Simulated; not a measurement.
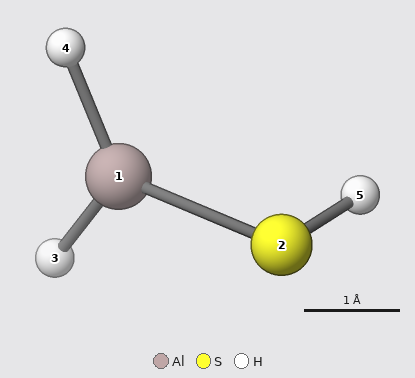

*The starting structure (ball-and-stick view, seen at a tilt; atoms are numbered from 1 in the order of the input). Sticks mark near contacts.*

Bond lengths as drawn: Al–H 1.50 Å, Al–S 2.13 Å and H–S 1.35 Å.

AlH3S: molecular dynamics (part 1 of 4)

AlH3S, computed with RKS PBE0-D4/STO-3G.

It belongs to a series of runs on one base structure; here: dynamics from the highest image of the converged band. Figures and captions count atoms from 1; the log counts them from 0 in places.

## What the program printed
```
Engine: dft, x86_64-unknown-linux-gnu
Functional definition: PBE0
  parameter a = 0.25
  parameter kappa = 0.804
  parameter beta = 0.06672455060314922
  exchange = (1 - a)*pbe_x(kappa = kappa, mu = beta*pi^2/3) + a*exact_x
  correlation = pbe_c(beta = beta)
254 factors; integrals over basis functions are off by at most 1.2e-5 eV
mean field evaluation 1: about -17273.4979 eV, gradient 1.9e1 eV
mean field evaluation 2: about -17274.2718 eV, gradient 1.3e1 eV
mean field evaluation 4: about -17274.8338 eV, gradient 1.1e-1 eV
mean field evaluation 8: about -17274.8217 eV, gradient 1.5e-4 eV
mean field -17274.82165300 eV, -634.8379864532 hartree, gradient 1.0e-5 eV, S^2 0.000000; 0 other end points of the search recorded, 0 dependent functions left out
the calculation of the forces begins
reference -17274.82166496 eV, -634.8379868925 hartree; 16, 16 occupied and 5, 5 virtual orbitals, 254 factors
md step     0: t =     0.00 fs  T =   100.0 K  F+E_penalty+E_count = -17274.88310773 eV  E_kin = 0.038778 eV  conserved = -17274.84432973 eV  (18 SCF iters)
these checks for a lower state are left out or cut short: starts, cluster_reference, orbital_swaps, neighbouring_geometries, increment
254 factors; integrals over basis functions are off by at most 1.2e-5 eV
mean field evaluation 16: about -17274.8208 eV, gradient 7.1e-6 eV
mean field -17274.82075546 eV, -634.8379534691 hartree, gradient 7.2e-6 eV, S^2 0.000000; 0 other end points of the search recorded, 0 dependent functions left out
the calculation of the forces begins
reference -17274.82076741 eV, -634.8379539083 hartree; 16, 16 occupied and 5, 5 virtual orbitals, 254 factors
md step     1: t =     0.50 fs  T =    97.7 K  F+E_penalty+E_count = -17274.88220457 eV  E_kin = 0.037888 eV  conserved = -17274.84431672 eV  (18 SCF iters)
[... from here on the SCF iterations and repeated set-up lines of each step are left out, up to the last step ...]
md step     2: t =     1.00 fs  T =    91.3 K  F+E_penalty+E_count = -17274.87968345 eV  E_kin = 0.035407 eV  conserved = -17274.84427626 eV  (18 SCF iters)
md step     3: t =     1.50 fs  T =    82.4 K  F+E_penalty+E_count = -17274.87618671 eV  E_kin = 0.031967 eV  conserved = -17274.84421924 eV  (18 SCF iters)
md step     4: t =     2.00 fs  T =    73.4 K  F+E_penalty+E_count = -17274.87261021 eV  E_kin = 0.028447 eV  conserved = -17274.84416320 eV  (18 SCF iters)
md step     5: t =     2.50 fs  T =    66.3 K  F+E_penalty+E_count = -17274.86983024 eV  E_kin = 0.025704 eV  conserved = -17274.84412635 eV  (18 SCF iters)
md step     6: t =     3.00 fs  T =    62.7 K  F+E_penalty+E_count = -17274.86842294 eV  E_kin = 0.024303 eV  conserved = -17274.84412037 eV  (18 SCF iters)
md step     7: t =     3.50 fs  T =    62.8 K  F+E_penalty+E_count = -17274.86848170 eV  E_kin = 0.024335 eV  conserved = -17274.84414636 eV  (18 SCF iters)
md step     8: t =     4.00 fs  T =    65.5 K  F+E_penalty+E_count = -17274.86960148 eV  E_kin = 0.025407 eV  conserved = -17274.84419413 eV  (18 SCF iters)
md step     9: t =     4.50 fs  T =    69.1 K  F+E_penalty+E_count = -17274.87103457 eV  E_kin = 0.026788 eV  conserved = -17274.84424688 eV  (18 SCF iters)
md step    10: t =     5.00 fs  T =    71.3 K  F+E_penalty+E_count = -17274.87195101 eV  E_kin = 0.027663 eV  conserved = -17274.84428761 eV  (18 SCF iters)
md step    11: t =     5.50 fs  T =    70.7 K  F+E_penalty+E_count = -17274.87170412 eV  E_kin = 0.027399 eV  conserved = -17274.84430478 eV  (18 SCF iters)
md step    12: t =     6.00 fs  T =    66.3 K  F+E_penalty+E_count = -17274.87001304 eV  E_kin = 0.025718 eV  conserved = -17274.84429517 eV  (18 SCF iters)
md step    13: t =     6.50 fs  T =    58.7 K  F+E_penalty+E_count = -17274.86701726 eV  E_kin = 0.022754 eV  conserved = -17274.84426343 eV  (18 SCF iters)
md step    14: t =     7.00 fs  T =    49.0 K  F+E_penalty+E_count = -17274.86320693 eV  E_kin = 0.018987 eV  conserved = -17274.84421956 eV  (15 SCF iters)
md step    15: t =     7.50 fs  T =    38.9 K  F+E_penalty+E_count = -17274.85926729 eV  E_kin = 0.015092 eV  conserved = -17274.84417556 eV  (16 SCF iters)
md step    16: t =     8.00 fs  T =    30.3 K  F+E_penalty+E_count = -17274.85588902 eV  E_kin = 0.011747 eV  conserved = -17274.84414242 eV  (16 SCF iters)
md step    17: t =     8.50 fs  T =    24.4 K  F+E_penalty+E_count = -17274.85359398 eV  E_kin = 0.009466 eV  conserved = -17274.84412772 eV  (16 SCF iters)
md step    18: t =     9.00 fs  T =    21.9 K  F+E_penalty+E_count = -17274.85261400 eV  E_kin = 0.008480 eV  conserved = -17274.84413430 eV  (15 SCF iters)
md step    19: t =     9.50 fs  T =    22.4 K  F+E_penalty+E_count = -17274.85284614 eV  E_kin = 0.008686 eV  conserved = -17274.84415969 eV  (15 SCF iters)
md step    20: t =    10.00 fs  T =    25.0 K  F+E_penalty+E_count = -17274.85389240 eV  E_kin = 0.009696 eV  conserved = -17274.84419663 eV  (19 SCF iters)
md step    21: t =    10.50 fs  T =    28.2 K  F+E_penalty+E_count = -17274.85517598 eV  E_kin = 0.010941 eV  conserved = -17274.84423455 eV  (16 SCF iters)
md step    22: t =    11.00 fs  T =    30.5 K  F+E_penalty+E_count = -17274.85610865 eV  E_kin = 0.011846 eV  conserved = -17274.84426218 eV  (16 SCF iters)
md step    23: t =    11.50 fs  T =    30.9 K  F+E_penalty+E_count = -17274.85626709 eV  E_kin = 0.011996 eV  conserved = -17274.84427093 eV  (15 SCF iters)
md step    24: t =    12.00 fs  T =    29.1 K  F+E_penalty+E_count = -17274.85552551 eV  E_kin = 0.011267 eV  conserved = -17274.84425805 eV  (15 SCF iters)
md step    25: t =    12.50 fs  T =    25.4 K  F+E_penalty+E_count = -17274.85409556 eV  E_kin = 0.009867 eV  conserved = -17274.84422826 eV  (15 SCF iters)
md step    26: t =    13.00 fs  T =    21.3 K  F+E_penalty+E_count = -17274.85244992 eV  E_kin = 0.008257 eV  conserved = -17274.84419268 eV  (15 SCF iters)
md step    27: t =    13.50 fs  T =    18.0 K  F+E_penalty+E_count = -17274.85114871 eV  E_kin = 0.006984 eV  conserved = -17274.84416467 eV  (15 SCF iters)
md step    28: t =    14.00 fs  T =    16.7 K  F+E_penalty+E_count = -17274.85063241 eV  E_kin = 0.006478 eV  conserved = -17274.84415436 eV  (14 SCF iters)
md step    29: t =    14.50 fs  T =    17.8 K  F+E_penalty+E_count = -17274.85106529 eV  E_kin = 0.006901 eV  conserved = -17274.84416440 eV  (15 SCF iters)
md step    30: t =    15.00 fs  T =    20.9 K  F+E_penalty+E_count = -17274.85229395 eV  E_kin = 0.008105 eV  conserved = -17274.84418919 eV  (15 SCF iters)
md step    31: t =    15.50 fs  T =    25.1 K  F+E_penalty+E_count = -17274.85393195 eV  E_kin = 0.009714 eV  conserved = -17274.84421802 eV  (15 SCF iters)
md step    32: t =    16.00 fs  T =    29.1 K  F+E_penalty+E_count = -17274.85552480 eV  E_kin = 0.011285 eV  conserved = -17274.84423999 eV  (15 SCF iters)
md step    33: t =    16.50 fs  T =    32.2 K  F+E_penalty+E_count = -17274.85671987 eV  E_kin = 0.012472 eV  conserved = -17274.84424824 eV  (15 SCF iters)
md step    34: t =    17.00 fs  T =    33.9 K  F+E_penalty+E_count = -17274.85737606 eV  E_kin = 0.013134 eV  conserved = -17274.84424169 eV  (15 SCF iters)
md step    35: t =    17.50 fs  T =    34.5 K  F+E_penalty+E_count = -17274.85758446 eV  E_kin = 0.013360 eV  conserved = -17274.84422427 eV  (15 SCF iters)
md step    36: t =    18.00 fs  T =    34.6 K  F+E_penalty+E_count = -17274.85760998 eV  E_kin = 0.013407 eV  conserved = -17274.84420267 eV  (15 SCF iters)
md step    37: t =    18.50 fs  T =    35.1 K  F+E_penalty+E_count = -17274.85778716 eV  E_kin = 0.013603 eV  conserved = -17274.84418398 eV  (15 SCF iters)
md step    38: t =    19.00 fs  T =    36.7 K  F+E_penalty+E_count = -17274.85840761 eV  E_kin = 0.014234 eV  conserved = -17274.84417388 eV  (15 SCF iters)
md step    39: t =    19.50 fs  T =    39.9 K  F+E_penalty+E_count = -17274.85962907 eV  E_kin = 0.015454 eV  conserved = -17274.84417551 eV  (18 SCF iters)
md step    40: t =    20.00 fs  T =    44.4 K  F+E_penalty+E_count = -17274.86142459 eV  E_kin = 0.017236 eV  conserved = -17274.84418897 eV  (18 SCF iters)
md step    41: t =    20.50 fs  T =    50.0 K  F+E_penalty+E_count = -17274.86358125 eV  E_kin = 0.019370 eV  conserved = -17274.84421118 eV  (18 SCF iters)
md step    42: t =    21.00 fs  T =    55.5 K  F+E_penalty+E_count = -17274.86574996 eV  E_kin = 0.021514 eV  conserved = -17274.84423629 eV  (18 SCF iters)
md step    43: t =    21.50 fs  T =    60.0 K  F+E_penalty+E_count = -17274.86753990 eV  E_kin = 0.023283 eV  conserved = -17274.84425664 eV  (18 SCF iters)
md step    44: t =    22.00 fs  T =    62.9 K  F+E_penalty+E_count = -17274.86863988 eV  E_kin = 0.024375 eV  conserved = -17274.84426468 eV  (18 SCF iters)
md step    45: t =    22.50 fs  T =    63.6 K  F+E_penalty+E_count = -17274.86893608 eV  E_kin = 0.024681 eV  conserved = -17274.84425554 eV  (19 SCF iters)
md step    46: t =    23.00 fs  T =    62.8 K  F+E_penalty+E_count = -17274.86858516 eV  E_kin = 0.024356 eV  conserved = -17274.84422959 eV  (18 SCF iters)
md step    47: t =    23.50 fs  T =    61.4 K  F+E_penalty+E_count = -17274.86800411 eV  E_kin = 0.023810 eV  conserved = -17274.84419378 eV  (18 SCF iters)
md step    48: t =    24.00 fs  T =    60.9 K  F+E_penalty+E_count = -17274.86775860 eV  E_kin = 0.023598 eV  conserved = -17274.84416032 eV  (18 SCF iters)
md step    49: t =    24.50 fs  T =    62.5 K  F+E_penalty+E_count = -17274.86837155 eV  E_kin = 0.024229 eV  conserved = -17274.84414263 eV  (18 SCF iters)
md step    50: t =    25.00 fs  T =    67.0 K  F+E_penalty+E_count = -17274.87011607 eV  E_kin = 0.025966 eV  conserved = -17274.84414963 eV  (18 SCF iters)
md step    51: t =    25.50 fs  T =    74.0 K  F+E_penalty+E_count = -17274.87287898 eV  E_kin = 0.028698 eV  conserved = -17274.84418143 eV  (18 SCF iters)
md step    52: t =    26.00 fs  T =    82.3 K  F+E_penalty+E_count = -17274.87616151 eV  E_kin = 0.031933 eV  conserved = -17274.84422826 eV  (18 SCF iters)
md step    53: t =    26.50 fs  T =    90.1 K  F+E_penalty+E_count = -17274.87922925 eV  E_kin = 0.034955 eV  conserved = -17274.84427460 eV  (18 SCF iters)
md step    54: t =    27.00 fs  T =    95.5 K  F+E_penalty+E_count = -17274.88135456 eV  E_kin = 0.037050 eV  conserved = -17274.84430474 eV  (18 SCF iters)
md step    55: t =    27.50 fs  T =    97.4 K  F+E_penalty+E_count = -17274.88205967 eV  E_kin = 0.037751 eV  conserved = -17274.84430893 eV  (18 SCF iters)
md step    56: t =    28.00 fs  T =    95.4 K  F+E_penalty+E_count = -17274.88126989 eV  E_kin = 0.036984 eV  conserved = -17274.84428629 eV  (18 SCF iters)
md step    57: t =    28.50 fs  T =    90.5 K  F+E_penalty+E_count = -17274.87933065 eV  E_kin = 0.035086 eV  conserved = -17274.84424423 eV  (18 SCF iters)
md step    58: t =    29.00 fs  T =    84.3 K  F+E_penalty+E_count = -17274.87689411 eV  E_kin = 0.032699 eV  conserved = -17274.84419534 eV  (18 SCF iters)
md step    59: t =    29.50 fs  T =    78.8 K  F+E_penalty+E_count = -17274.87472268 eV  E_kin = 0.030569 eV  conserved = -17274.84415353 eV  (18 SCF iters)
md step    60: t =    30.00 fs  T =    75.7 K  F+E_penalty+E_count = -17274.87347220 eV  E_kin = 0.029342 eV  conserved = -17274.84412982 eV  (18 SCF iters)
md step    61: t =    30.50 fs  T =    75.8 K  F+E_penalty+E_count = -17274.87351592 eV  E_kin = 0.029386 eV  conserved = -17274.84413016 eV  (17 SCF iters)
md step    62: t =    31.00 fs  T =    79.2 K  F+E_penalty+E_count = -17274.87484884 eV  E_kin = 0.030695 eV  conserved = -17274.84415428 eV  (18 SCF iters)
md step    63: t =    31.50 fs  T =    84.8 K  F+E_penalty+E_count = -17274.87709091 eV  E_kin = 0.032895 eV  conserved = -17274.84419602 eV  (17 SCF iters)
md step    64: t =    32.00 fs  T =    91.1 K  F+E_penalty+E_count = -17274.87958447 eV  E_kin = 0.035340 eV  conserved = -17274.84424477 eV  (18 SCF iters)
md step    65: t =    32.50 fs  T =    96.1 K  F+E_penalty+E_count = -17274.88156331 eV  E_kin = 0.037276 eV  conserved = -17274.84428751 eV  (18 SCF iters)
md step    66: t =    33.00 fs  T =    98.1 K  F+E_penalty+E_count = -17274.88235751 eV  E_kin = 0.038045 eV  conserved = -17274.84431212 eV  (18 SCF iters)
md step    67: t =    33.50 fs  T =    96.1 K  F+E_penalty+E_count = -17274.88158560 eV  E_kin = 0.037275 eV  conserved = -17274.84431031 eV  (18 SCF iters)
md step    68: t =    34.00 fs  T =    90.3 K  F+E_penalty+E_count = -17274.87928328 eV  E_kin = 0.035003 eV  conserved = -17274.84428059 eV  (18 SCF iters)
md step    69: t =    34.50 fs  T =    81.7 K  F+E_penalty+E_count = -17274.87592340 eV  E_kin = 0.031694 eV  conserved = -17274.84422990 eV  (18 SCF iters)
md step    70: t =    35.00 fs  T =    72.5 K  F+E_penalty+E_count = -17274.87230456 eV  E_kin = 0.028132 eV  conserved = -17274.84417247 eV  (18 SCF iters)
md step    71: t =    35.50 fs  T =    65.0 K  F+E_penalty+E_count = -17274.86932746 eV  E_kin = 0.025202 eV  conserved = -17274.84412576 eV  (18 SCF iters)
md step    72: t =    36.00 fs  T =    60.9 K  F+E_penalty+E_count = -17274.86772315 eV  E_kin = 0.023619 eV  conserved = -17274.84410439 eV  (18 SCF iters)
md step    73: t =    36.50 fs  T =    61.1 K  F+E_penalty+E_count = -17274.86782696 eV  E_kin = 0.023712 eV  conserved = -17274.84411453 eV  (18 SCF iters)
md step    74: t =    37.00 fs  T =    65.3 K  F+E_penalty+E_count = -17274.86948303 eV  E_kin = 0.025331 eV  conserved = -17274.84415159 eV  (17 SCF iters)
md step    75: t =    37.50 fs  T =    72.0 K  F+E_penalty+E_count = -17274.87211488 eV  E_kin = 0.027913 eV  conserved = -17274.84420229 eV  (17 SCF iters)
md step    76: t =    38.00 fs  T =    79.1 K  F+E_penalty+E_count = -17274.87493110 eV  E_kin = 0.030681 eV  conserved = -17274.84424992 eV  (18 SCF iters)
md step    77: t =    38.50 fs  T =    84.9 K  F+E_penalty+E_count = -17274.87718490 eV  E_kin = 0.032905 eV  conserved = -17274.84428037 eV  (18 SCF iters)
md step    78: t =    39.00 fs  T =    88.0 K  F+E_penalty+E_count = -17274.87839646 eV  E_kin = 0.034110 eV  conserved = -17274.84428605 eV  (18 SCF iters)
md step    79: t =    39.50 fs  T =    88.2 K  F+E_penalty+E_count = -17274.87847452 eV  E_kin = 0.034207 eV  conserved = -17274.84426708 eV  (18 SCF iters)
md step    80: t =    40.00 fs  T =    86.4 K  F+E_penalty+E_count = -17274.87771780 eV  E_kin = 0.033488 eV  conserved = -17274.84422990 eV  (18 SCF iters)
md step    81: t =    40.50 fs  T =    83.9 K  F+E_penalty+E_count = -17274.87671490 eV  E_kin = 0.032530 eV  conserved = -17274.84418475 eV  (18 SCF iters)
md step    82: t =    41.00 fs  T =    82.6 K  F+E_penalty+E_count = -17274.87618234 eV  E_kin = 0.032039 eV  conserved = -17274.84414287 eV  (17 SCF iters)
md step    83: t =    41.50 fs  T =    84.3 K  F+E_penalty+E_count = -17274.87678501 eV  E_kin = 0.032671 eV  conserved = -17274.84411410 eV  (18 SCF iters)
md step    84: t =    42.00 fs  T =    89.9 K  F+E_penalty+E_count = -17274.87897885 eV  E_kin = 0.034874 eV  conserved = -17274.84410493 eV  (18 SCF iters)
md step    85: t =    42.50 fs  T =   100.0 K  F+E_penalty+E_count = -17274.88290733 eV  E_kin = 0.038790 eV  conserved = -17274.84411712 eV  (18 SCF iters)
md step    86: t =    43.00 fs  T =   114.1 K  F+E_penalty+E_count = -17274.88837403 eV  E_kin = 0.044227 eV  conserved = -17274.84414712 eV  (18 SCF iters)
md step    87: t =    43.50 fs  T =   130.8 K  F+E_penalty+E_count = -17274.89490082 eV  E_kin = 0.050714 eV  conserved = -17274.84418642 eV  (18 SCF iters)
md step    88: t =    44.00 fs  T =   148.6 K  F+E_penalty+E_count = -17274.90186342 eV  E_kin = 0.057640 eV  conserved = -17274.84422336 eV  (19 SCF iters)
md step    89: t =    44.50 fs  T =   166.1 K  F+E_penalty+E_count = -17274.90867483 eV  E_kin = 0.064428 eV  conserved = -17274.84424637 eV  (19 SCF iters)
md step    90: t =    45.00 fs  T =   182.4 K  F+E_penalty+E_count = -17274.91496611 eV  E_kin = 0.070718 eV  conserved = -17274.84424778 eV  (19 SCF iters)
md step    91: t =    45.50 fs  T =   197.2 K  F+E_penalty+E_count = -17274.92070462 eV  E_kin = 0.076478 eV  conserved = -17274.84422708 eV  (19 SCF iters)
md step    92: t =    46.00 fs  T =   211.5 K  F+E_penalty+E_count = -17274.92620095 eV  E_kin = 0.082009 eV  conserved = -17274.84419190 eV  (19 SCF iters)
md step    93: t =    46.50 fs  T =   226.5 K  F+E_penalty+E_count = -17274.93199115 eV  E_kin = 0.087835 eV  conserved = -17274.84415570 eV  (18 SCF iters)
md step    94: t =    47.00 fs  T =   243.7 K  F+E_penalty+E_count = -17274.93863139 eV  E_kin = 0.094499 eV  conserved = -17274.84413251 eV  (18 SCF iters)
md step    95: t =    47.50 fs  T =   263.9 K  F+E_penalty+E_count = -17274.94648464 eV  E_kin = 0.102354 eV  conserved = -17274.84413112 eV  (19 SCF iters)
md step    96: t =    48.00 fs  T =   287.4 K  F+E_penalty+E_count = -17274.95558782 eV  E_kin = 0.111436 eV  conserved = -17274.84415146 eV  (19 SCF iters)
md step    97: t =    48.50 fs  T =   313.2 K  F+E_penalty+E_count = -17274.96565338 eV  E_kin = 0.121468 eV  conserved = -17274.84418509 eV  (19 SCF iters)
md step    98: t =    49.00 fs  T =   340.3 K  F+E_penalty+E_count = -17274.97619764 eV  E_kin = 0.131978 eV  conserved = -17274.84421938 eV  (19 SCF iters)
md step    99: t =    49.50 fs  T =   367.5 K  F+E_penalty+E_count = -17274.98673335 eV  E_kin = 0.142490 eV  conserved = -17274.84424294 eV  (20 SCF iters)
md step   100: t =    50.00 fs  T =   393.8 K  F+E_penalty+E_count = -17274.99694438 eV  E_kin = 0.152695 eV  conserved = -17274.84424960 eV  (20 SCF iters)
md step   101: t =    50.50 fs  T =   419.2 K  F+E_penalty+E_count = -17275.00678040 eV  E_kin = 0.162541 eV  conserved = -17274.84423969 eV  (20 SCF iters)
md step   102: t =    51.00 fs  T =   444.1 K  F+E_penalty+E_count = -17275.01645098 eV  E_kin = 0.172232 eV  conserved = -17274.84421871 eV  (20 SCF iters)
md step   103: t =    51.50 fs  T =   469.7 K  F+E_penalty+E_count = -17275.02633823 eV  E_kin = 0.182144 eV  conserved = -17274.84419460 eV  (20 SCF iters)
md step   104: t =    52.00 fs  T =   496.9 K  F+E_penalty+E_count = -17275.03686858 eV  E_kin = 0.192693 eV  conserved = -17274.84417517 eV  (20 SCF iters)
md step   105: t =    52.50 fs  T =   526.6 K  F+E_penalty+E_count = -17275.04838601 eV  E_kin = 0.204220 eV  conserved = -17274.84416598 eV  (20 SCF iters, 3 dispersion substeps)
md step   106: t =    53.00 fs  T =   559.3 K  F+E_penalty+E_count = -17275.06105909 eV  E_kin = 0.216890 eV  conserved = -17274.84416946 eV  (20 SCF iters, 3 dispersion substeps)
md step   107: t =    53.50 fs  T =   594.8 K  F+E_penalty+E_count = -17275.07483890 eV  E_kin = 0.230654 eV  conserved = -17274.84418464 eV  (20 SCF iters, 3 dispersion substeps)
md step   108: t =    54.00 fs  T =   632.5 K  F+E_penalty+E_count = -17275.08947205 eV  E_kin = 0.245264 eV  conserved = -17274.84420760 eV  (20 SCF iters, 3 dispersion substeps)
md step   109: t =    54.50 fs  T =   671.3 K  F+E_penalty+E_count = -17275.10456270 eV  E_kin = 0.260330 eV  conserved = -17274.84423232 eV  (20 SCF iters, 3 dispersion substeps)
md step   110: t =    55.00 fs  T =   710.2 K  F+E_penalty+E_count = -17275.11966956 eV  E_kin = 0.275418 eV  conserved = -17274.84425200 eV  (19 SCF iters, 3 dispersion substeps)
md step   111: t =    55.50 fs  T =   748.2 K  F+E_penalty+E_count = -17275.13441637 eV  E_kin = 0.290156 eV  conserved = -17274.84426083 eV  (19 SCF iters, 3 dispersion substeps)
md step   112: t =    56.00 fs  T =   784.8 K  F+E_penalty+E_count = -17275.14858693 eV  E_kin = 0.304331 eV  conserved = -17274.84425613 eV  (19 SCF iters, 3 dispersion substeps)
md step   113: t =    56.50 fs  T =   819.9 K  F+E_penalty+E_count = -17275.16217249 eV  E_kin = 0.317932 eV  conserved = -17274.84424006 eV  (18 SCF iters, 3 dispersion substeps)
md step   114: t =    57.00 fs  T =   853.9 K  F+E_penalty+E_count = -17275.17534499 eV  E_kin = 0.331125 eV  conserved = -17274.84422000 eV  (20 SCF iters, 3 dispersion substeps)
md step   115: t =    57.50 fs  T =   887.5 K  F+E_penalty+E_count = -17275.18835184 eV  E_kin = 0.344145 eV  conserved = -17274.84420676 eV  (20 SCF iters, 3 dispersion substeps)
```

Cost: the PBE0-D4/STO-3G dynamics run behind this (5 atoms in its input) took 69 s on one thread of Intel Xeon 6975P-C (Granite Rapids), with a peak memory of 0.11 GiB. Launch command: `dft run input.yaml --threads 1 --pin off --max-ram 2048MiB --backend cpu --events-out ev --progress --plain --runs-dir out`. The host was shared, and the program was a development build.
